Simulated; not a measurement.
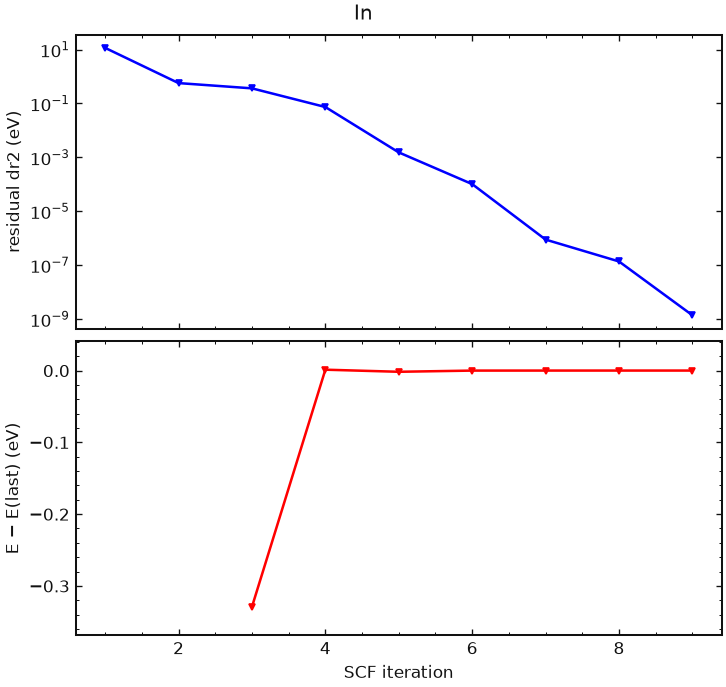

The plot shows the SCF iterations of a calculation: density residual dr2, Harris–Foulkes energy less its last value. The first two energies lie far off the scale and aren't drawn.

In (1 atom in the cell, total charge −4), run with an electronic-structure code.

```
crystal:
  lattice:
    - [-1.9066235169, 1.9066235169, 1.9066235169]
    - [1.9066235169, -1.9066235169, 1.9066235169]
    - [1.9066235169, 1.9066235169, -1.9066235169]
  atoms:
    - { symbol: In, position: [0.0, 0.0, 0.0] }
kpoints:
  mp_grid: { grid: [15, 15, 15] }
  band_path:
    path:
      - [0.0, 0.0, 0.0]
      - [0.5, -0.5, 0.5]
      - [0.0, 0.0, 0.5]
      - [0.0, 0.0, 0.0]
      - [0.25, 0.25, 0.25]
      - [0.5, -0.5, 0.5]
      - [0.25, 0.25, 0.25]
      - [0.0, 0.0, 0.5]
    npoints: 5
scf:
  occupations: { method: fermi_dirac, width: 0.05 }
  max_iter: 50
hamiltonian:
  xc: pbe
  pseudopotentials: { kind: all_electron, lapw: { basis_error: 0.001 } }
output:
  forces: true
  stress: true
  eigenvalues: true
magnetization:
  noncollinear: true
  spin_orbit: true
total_charge: -4
```

Run as:
```bash
dft run input.yaml --threads 1 --pin off --max-ram 2048MiB --backend cpu --events-out ev --progress --plain --runs-dir out
```

### Did the calculation converge?

Converged, in 9 iterations. The residual falls at every step. From the first spectrum the program read the system as a metal and chose the Kerker preconditioner.

### Is anything amiss with this input?

The input holds a fault (a charge that the system can't hold). The SCF closed all the same, which doesn't make the results meaningful for the real system.

Cost: the run behind this needed 79 s of wall time on one thread of Arm Neoverse V2, with a peak memory of 0.49 GiB. The host was shared with other jobs. The program was a development build.
